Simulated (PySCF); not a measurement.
## Electronic structure of C₂H₇AlO (AlH2(OEt)) in real space

Input file:

```
{"job": {"kind": "nmr", "xc": "PBE0", "basis": {"default": "pcSseg-1", "Al": "pcSseg-2"}}, "charge": 0, "multiplicity": 1}
Al     0.930367     1.709252    -1.120037
H      2.252356     1.869058    -1.969967
H     -0.302304     2.710941    -1.160408
O      0.868307     0.359070    -0.087639
C     -0.031740    -0.186105     0.829221
C     -0.705655    -1.424361     0.274190
H      0.519353    -0.449631     1.750761
H     -0.801903     0.554428     1.125719
H     -1.358220    -1.888961     1.029602
H     -1.321383    -1.176174    -0.604852
H      0.048893    -2.163017    -0.035700
```

Run with:

```sh
OMP_NUM_THREADS=1 python probes_run.py task.json out
```

Geometry: PBE0-D3(BJ)/def2-SVP.

Level of theory: PBE0/pcSseg-1 Al:pcSseg-2, SCF density, gas phase, non-relativistic in PySCF.

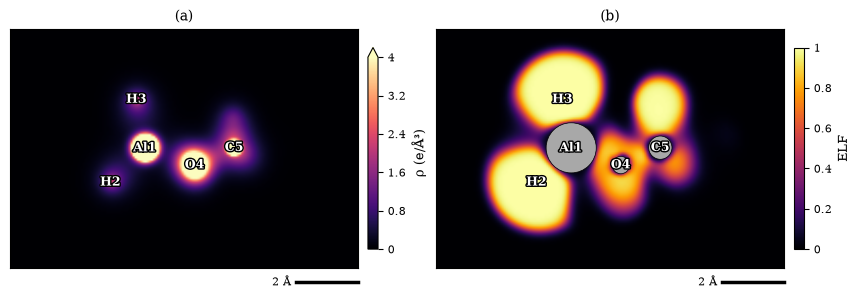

Figure 1. (a) total electron density; (b) ELF on the plane of atoms H2, Al1 and O4. Grey discs cover the atomic cores in the ELF map.

Q: Read the bonding off the picture.

A: The plane passes through Al, H, O and C nuclei. C–O (1.40 Å): ρ at the midpoint is about 2.1 e/Å³, with its minimum of 1.8 e/Å³ about 0.5 Å from C; the ELF peaks at about 0.90 between the atoms: a shared but strongly polarised pair. Al–O (1.70 Å): ρ at the midpoint is about 0.9 e/Å³; the ELF peaks at about 0.85 in the valence shell of O, 0.6 Å from its nucleus, and is about 0.45 at the midpoint. Al–H (1.58 Å): ρ is about 0.58 e/Å³ halfway; the ELF climbs to about 1 towards the hydrogen. The ELF also peaks beside O4, away from the bonds: lone-pair regions.

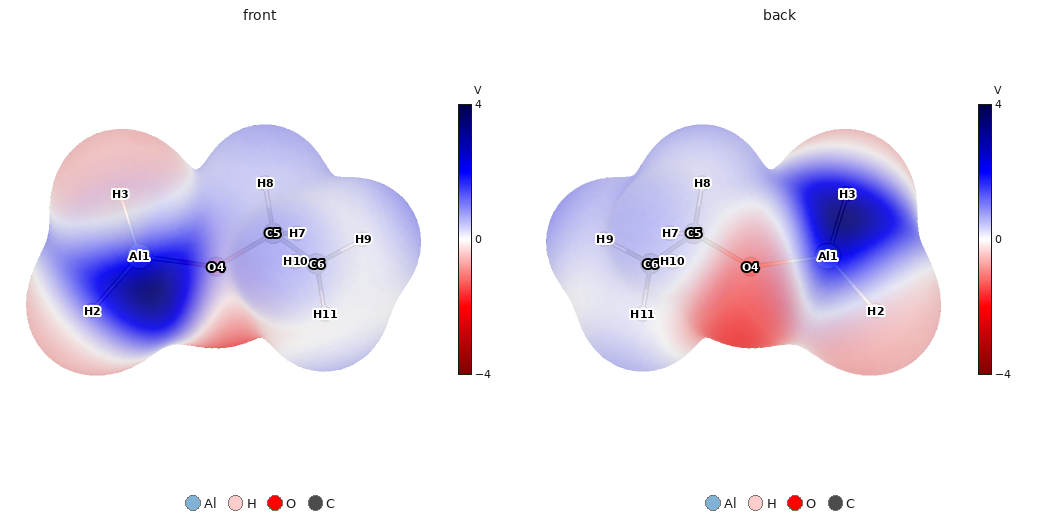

Figure 2. The molecular electrostatic potential painted on the density surface at 0.002 e/bohr³, seen from the front and from behind; the colour scale runs from red (negative) to blue (positive).

Q: Which sites attract a positive test charge, and which a negative one?

A: A positive charge is drawn to the negative regions and a negative charge to the positive ones. The most negative region (about −1.4 V, or −32 kcal/mol for a unit charge) lies over O4, the most positive (about +3.4 V, or +78 kcal/mol for a unit charge) over Al1. O4 is a likely acceptor of a hydrogen bond.

Timing: the PBE0/pcSseg-1 Al:pcSseg-2 NMR shielding run behind this (11 atoms in its input) took 9.6 s on one thread of Arm Neoverse V2, with a peak memory of 0.63 GiB. The host was shared, so the time is rough.
